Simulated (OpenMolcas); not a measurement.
**HF/6-31G(d) (Cholesky decomposition, spherical functions) run of CaO (Calcium monoxide)**

What is the energy change on altering one bond length of CaO (Calcium monoxide) at HF/6-31G* (Cholesky decomposition, spherical functions)? 

The calculation is run with OpenMolcas 26.06.

## 1. The molecule

The species is CaO (2 atoms), typed as a singlet with charge 0. SMILES: `[O]=[Ca]`. The shape comes from GFN2-xTB, which is rough for such elements, and wasn't checked as a minimum.

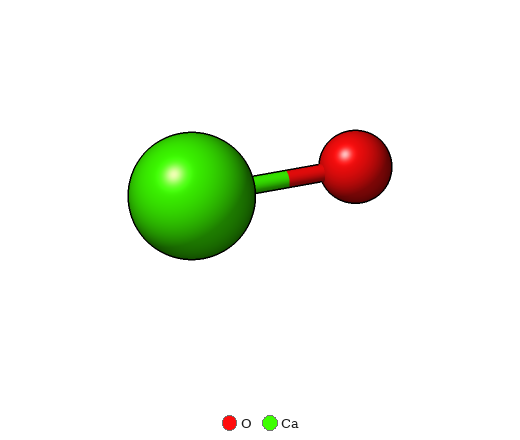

Viewed from a chosen angle; oxygen red, calcium green.

## 2. The energy at HF/6-31G(d) (Cholesky decomposition, spherical functions)

Contents of job.input:

```
* CaO Hartree-Fock

&GATEWAY
  BasLib=$CurrDir
  Coord
  2
  angstrom
  O        0.000000       0.000000       0.000000
  Ca       0.000000       0.000000       1.845680
  Basis=6-31Gs
  Group=NoSym

&SEWARD
  Low

&SCF
  PrOrbitals=1 1
```

The basis set 6-31G* is read from a file made from the Basis Set Exchange's data (not shown).

Launch:

```console
$ export MOLCAS_MEM=1860
$ pymolcas job.input > job.log
```

The program printed:

```text
--- Start Module: gateway ---

                                              &GATEWAY

                       available to each process: 1.9 GB of memory, 1 thread

 Basis Set     1 Label: O.6-31GS
 Basis set is read from library:.
 basistype.tbl is not found

 Basis Set     2 Label: CA.6-31GS
 Basis set is read from library:.
 basistype.tbl is not found

++    Symmetry information:
      ---------------------

                    Character Table for C1

                             E
                    a        1  x, y, xy, Rz, z, xz, Ry, yz, Rx, I
--

++    Basis set information:
      ----------------------

      Basis set label: O.6-31GS.........

      Electronic valence basis set:
      ------------------
      Associated Effective Charge   8.000000 au
      Associated Actual Charge      8.000000 au
      Nuclear Model: Point charge

      Shell  nPrim  nBasis  Cartesian Spherical Contaminant
         s      10       3        X
         p       4       2        X
         d       1       1                 X

      Basis set label: CA.6-31GS.........

      Electronic valence basis set:
      ------------------
      Associated Effective Charge  20.000000 au
      Associated Actual Charge     20.000000 au
      Nuclear Model: Point charge

[... 68 lines left out ...]
      Nuclear repulsion energy =   45.87379919
[... 43 lines left out ...]
++ Convergence information
                                   SCF        iterations: Energy and convergence statistics
[... 19 lines left out ...]
       Convergence after  15 Iterations
[... 3 lines left out ...]
 *                                             SCF/KS-DFT Program, Final results                                             *
 *                                                       Final Results                                                       *
[... 34 lines left out ...]
          Orbital           31
          Energy            0.3525
          Occ. No.          0.0000

--

++    Molecular charges:
      ------------------

      Mulliken charges per centre and basis function type
      ---------------------------------------------------

                O1      CA2
      1s       3.9523  6.0840
      2px      1.6386  4.0879
      2pz      1.6833  4.0265
[... 8 lines of this table left out ...]
      N-E     -0.9212  0.9212

      Total electronic charge=   28.000000

      Total            charge=   -0.000000
--

++    Molecular properties:
      ---------------------

      Charge (e):
                      =   -0.0000
      Dipole Moment (debye):
      Origin of the operator (angstrom)=    0.0000    0.0000    1.3181
                   X=  1.4674E-14               Y= -7.1710E-15               Z=  1.1185E+01           Total=  1.1185E+01
      Quadrupole Moment (debye*angstrom):
      Origin of the operator (angstrom)=    0.0000    0.0000    1.3181
                  XX= -1.8413E+01              XY= -8.0834E-16              XZ= -1.5019E-14              YY= -1.8412E+01
                  YZ=  7.6352E-15              ZZ= -2.6486E+01
      In traceless form (debye*angstrom)
                  XX=  4.0365E+00              XY= -1.2125E-15              XZ= -2.2529E-14              YY=  4.0371E+00
                  YZ=  1.1453E-14              ZZ= -8.0736E+00
--

--- Stop Module: scf /rc=_RC_ALL_IS_WELL_ ---

.##################.
.# Happy landing! #.
.##################.

    Timing: Wall=1.70 User=1.42 System=0.27
```

Run time: 1.9 s. Hardware: 1 thread of Arm Neoverse V2, shared host; peak memory 0.09 GiB.

## 3. The distorted shape, same level

Contents of job.input:

```
&gateway
 baslib
 $CurrDir
 coord
 2
 angstrom
 O        0.000000       0.000000      -0.922820
 Ca       0.000000       0.000000       1.845680
 basis
 6-31Gs
 group
 NoSym

&seward
 low

&scf
 prorbitals
 1 1
```

The basis set 6-31G* is read from a file made from the Basis Set Exchange's data (not shown).

Launch:

```console
$ export MOLCAS_MEM=1860
$ pymolcas job.input > job.log
```

The program printed:

```text
--- Start Module: gateway ---

                                              &GATEWAY

                       available to each process: 1.9 GB of memory, 1 thread

 Basis Set     1 Label: O.6-31GS
 Basis set is read from library:.
 basistype.tbl is not found

 Basis Set     2 Label: CA.6-31GS
 Basis set is read from library:.
 basistype.tbl is not found

++    Symmetry information:
      ---------------------

                    Character Table for C1

                             E
                    a        1  x, y, xy, Rz, z, xz, Ry, yz, Rx, I
--

++    Basis set information:
      ----------------------

      Basis set label: O.6-31GS.........

      Electronic valence basis set:
      ------------------
      Associated Effective Charge   8.000000 au
      Associated Actual Charge      8.000000 au
      Nuclear Model: Point charge

      Shell  nPrim  nBasis  Cartesian Spherical Contaminant
         s      10       3        X
         p       4       2        X
         d       1       1                 X

      Basis set label: CA.6-31GS.........

      Electronic valence basis set:
      ------------------
      Associated Effective Charge  20.000000 au
      Associated Actual Charge     20.000000 au
      Nuclear Model: Point charge

[... 68 lines left out ...]
      Nuclear repulsion energy =   30.58275372
[... 43 lines left out ...]
++ Convergence information
                                   SCF        iterations: Energy and convergence statistics
[... 20 lines left out ...]
       Convergence after  16 Iterations
[... 3 lines left out ...]
 *                                             SCF/KS-DFT Program, Final results                                             *
 *                                                       Final Results                                                       *
[... 34 lines left out ...]
          Orbital           31        32
          Energy            0.2509    0.3065
          Occ. No.          0.0000    0.0000

--

++    Molecular charges:
      ------------------

      Mulliken charges per centre and basis function type
      ---------------------------------------------------

                O1      CA2
      1s       3.9873  7.4492
      2px      1.9562  4.0141
      2pz      0.5075  4.0297
[... 8 lines of this table left out ...]
      N-E     -0.4079  0.4079

      Total electronic charge=   28.000000

      Total            charge=   -0.000000
--

++    Molecular properties:
      ---------------------

      Charge (e):
                      =   -0.0000
      Dipole Moment (debye):
      Origin of the operator (angstrom)=    0.0000    0.0000    1.0543
                   X= -5.9585E-14               Y=  1.0545E-13               Z=  5.5182E+00           Total=  5.5182E+00
      Quadrupole Moment (debye*angstrom):
      Origin of the operator (angstrom)=    0.0000    0.0000    1.0543
                  XX= -2.5562E+01              XY= -6.3678E-15              XZ=  3.9005E-14              YY= -2.5561E+01
                  YZ= -5.6338E-14              ZZ= -3.1535E+01
      In traceless form (debye*angstrom)
                  XX=  2.9866E+00              XY= -9.5516E-15              XZ=  5.8508E-14              YY=  2.9872E+00
                  YZ= -8.4507E-14              ZZ= -5.9739E+00
--

--- Stop Module: scf /rc=_RC_ALL_IS_WELL_ ---

.##################.
.# Happy landing! #.
.##################.

    Timing: Wall=1.69 User=1.40 System=0.28
```

Run time: 1.9 s. Hardware: 1 thread of Arm Neoverse V2, shared host; peak memory 0.09 GiB.

## 4. Outcome

Level: HF/6-31G* (Cholesky decomposition, spherical functions).

```
                                                          quantity          value
                                         first shape: total energy  -751.49868 Eh
                                        first shape: dipole moment        11.19 D
                                          first shape: HOMO energy       -7.47 eV
                                          first shape: LUMO energy       -0.60 eV
                                        first shape: HOMO–LUMO gap        6.87 eV
                                     distorted shape: total energy  -751.39556 Eh
                                    distorted shape: dipole moment         5.52 D
                                      distorted shape: HOMO energy       -5.81 eV
                                      distorted shape: LUMO energy       -0.43 eV
                                    distorted shape: HOMO–LUMO gap        5.38 eV
energy change with the O1–Ca2 bond stretched from 1.846 to 2.768 Å       2.806 eV
```

With the O1–Ca2 bond stretched from 1.846 to 2.768 Å the energy rises by 2.81 eV (271 kJ/mol). The first shape isn't relaxed at this level, so the change isn't measured from a minimum. A restricted reference can't describe the breaking bond well at this length.
